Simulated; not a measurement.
# SnO2 monolayer (2H): energy less the reference against strain, fitted and tested on a withheld row

System: SnO2 monolayer (2H), 1 Sn and 2 O in the cell.

Method: DFT PBE, scalar-relativistic, plane waves, PAW; PAW set soft_1. Settings shared by all rows: cutoff 420 eV. The width is clamped, so the contraction across the strain that a free sheet shows is left out. Spin-orbit coupling is left out, which can matter for the heavy elements here. The starting cell was built on a prototype and not taken from a measurement. Only the zone centre was solved, so an instability at another wavevector cannot show here.

Energies are extrapolated to zero smearing, and E0 is that at rest; imaginary frequencies occur in the series; the cell is clamped and the atoms are relaxed.

Results; the value marked ? is withheld:

| strain (%) | energy less the reference (meV/atom) |
| --- | --- |
| -3 | 12.48 |
| -2 | 5.48 |
| -1 | 1.35 |
| 0 | 0.00 |
| 1 | 1.32 |
| 2 | 5.18 |
| 3 | 11.46 |
| 4 | 20.06 |
| 5 | ? |

**Question.** Choose a law, fit it, and give the withheld energy less the reference (strain = 5 %).

**Law.** Counted from rest, the energy starts with the square of the strain, and a cubic term holds the first anharmonic part. In symbols, E = c2 x² + c3 x³, x in %, with energy less the reference in meV/atom.

**Fit.** Least squares on 7 rows gives c2 = 1.3301 and c3 = -0.019034.

| strain (%) | computed | fit | computed − fit |
| --- | --- | --- | --- |
| -3 | 12.48 | 12.485 | -0.005 |
| -2 | 5.48 | 5.473 | 0.007 |
| -1 | 1.35 | 1.349 | 0.001 |
| 1 | 1.32 | 1.311 | 0.009 |
| 2 | 5.18 | 5.168 | 0.012 |
| 3 | 11.46 | 11.457 | 0.003 |
| 4 | 20.06 | 20.063 | -0.003 |

The cubic term is negative, so stretching costs less than compression of the same size.

**Prediction.** At strain = 5 % the law predicts 30.873 meV/atom. The computed value is 30.80 meV/atom, 0.073 below the prediction. The row lies beyond the fitted rows, so this is an extrapolation. The miss is 11 times the rms residual of the fit, 0.007.

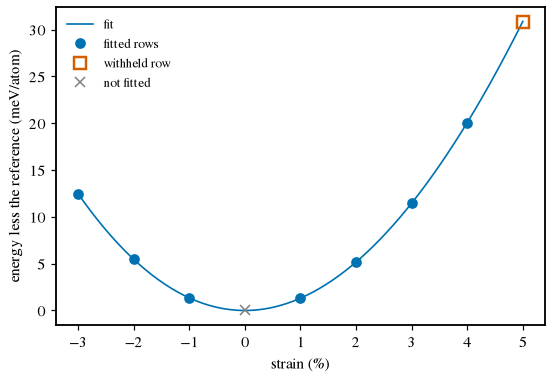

The rows, the fitted law and the withheld row.

Measured cost of this study's runs, whether or not they are used above (PBE, SnO2, 3 atoms, cutoff 420 eV), all on 4 threads of Arm Neoverse V1, shared host:

| run | k-mesh | runs | wall time |
| --- | --- | --- | --- |
| cell relaxation | 15×15×1 | 1 | 37 s |
| cell relaxation | 12×12×1 | 2 | 6.3 to 9.5 s each |
| DFPT phonons | 12×12×1 | 9 | 36 to 50 s each |
| relaxation of atoms | 12×12×1 | 8 | 18 to 24 s each |

[Hosts, paths, dates, database ids (printed as entryN), source tags and the programs' standing remarks are cut or masked in the printed files.]
